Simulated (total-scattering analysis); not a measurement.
# Which pairs make the peaks of G(r)? The case of disordered BeF₂

72 atoms of disordered BeF₂ at 1100 K were simulated by ab initio molecular dynamics, DFT, PBE, plane waves, PAW, Langevin thermostat, no spin, fixed volume, run in the unnamed code. The density is 1.79 g/cm³, the mean pressure −1.1 GPa. All curves are averages over 0.9 ps. That is long enough for bond lengths and angles, too short for slow changes of the network. How it was made: a classical melt of SiO2 with the elements renamed and the cell rescaled, rescaled to the set density and run at 1430 K first.

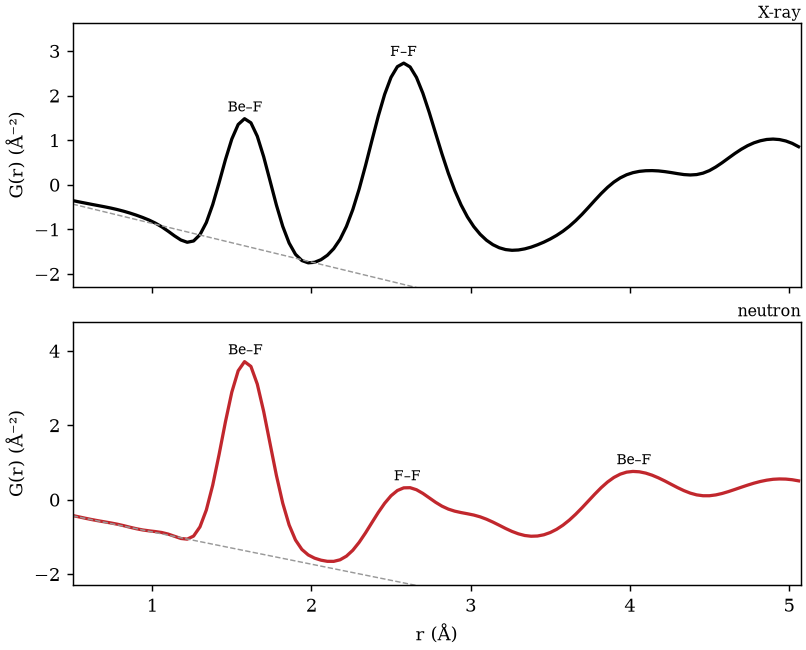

In the X-ray curve the peak at 1.58 Å comes mainly from Be–F pairs and that at 2.58 Å from F–F pairs. In the neutron curve the peak at 1.59 Å comes mainly from Be–F pairs, that at 2.60 Å from F–F pairs and that at 4.03 Å from Be–F pairs. X-rays bring out F–F (67 % of their weight at Q = 0, 35 % for neutrons), neutrons Be–F (48 % against 30 %). The dashed line is −4πρ₀r, with 0.0689 atoms per Å³; G(r) runs along it at small r, where there are no pairs. The curves include the broadening of a measurement up to Q = 20 Å⁻¹ with a Lorch window.

Measured cost: 62 min on 4 threads of Arm Neoverse V2, shared host (unnamed code, dynamics of 818 steps, PBE, BeF2, 72 atoms, k-mesh 1×1×1, cutoff 420 eV).
